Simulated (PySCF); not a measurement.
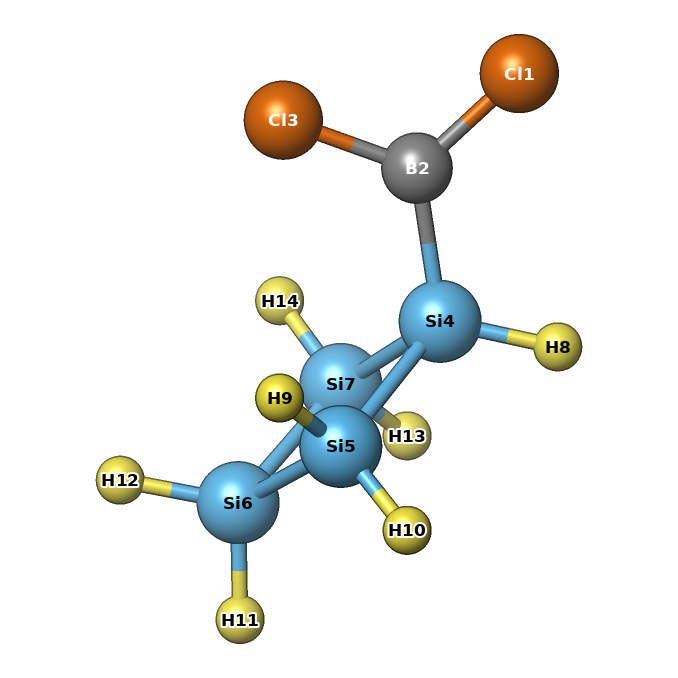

The geometry was computed by an optimisation with GFN2-xTB. No frequency run is at hand to confirm it as a minimum. Properties computed with B3LYP/pcJ-1 indirect spin-spin coupling, non-relativistic, gas phase (PySCF 2.14.0). Isotopes: 11B, 1H, 29Si.

Give the spin–spin coupling constants of these pairs, with the number of bonds between them: Si4/Si5, Si4/Si7, Si5/H10, Si5/H9, Si6/Si7, B2/Si5, Si4/H14, Si4/Si6, Si4/H10, Si5/H11, B2/H9, Si4/H12.

```csv
pair,bonds apart,J (Hz)
"Si4, Si5",1,50.4
"Si4, Si7",1,50.3
"Si5, H10",1,−204.9
"Si5, H9",1,−206.2
"Si6, Si7",1,60.5
"B2, Si5",2,−2.3
"Si4, H14",2,−4.4
"Si4, Si6",2,20.1
"Si4, H10",2,−3.2
"Si5, H11",2,−3.5
"B2, H9",3,1.5
"Si4, H12",3,−6.7
```

The geometry is semi-empirical. Around B, Si such bond lengths and angles can be off by a tenth of an ångström or more and by several degrees, and values that hang on the shape move with them.

Run time: the B3LYP/pcJ-1 indirect spin-spin coupling run behind this (14 atoms in its input) took 5.7 min of wall time on one thread of Intel Xeon at 2.5 GHz, with a peak memory of 1.2 GiB. The host was shared with other jobs.
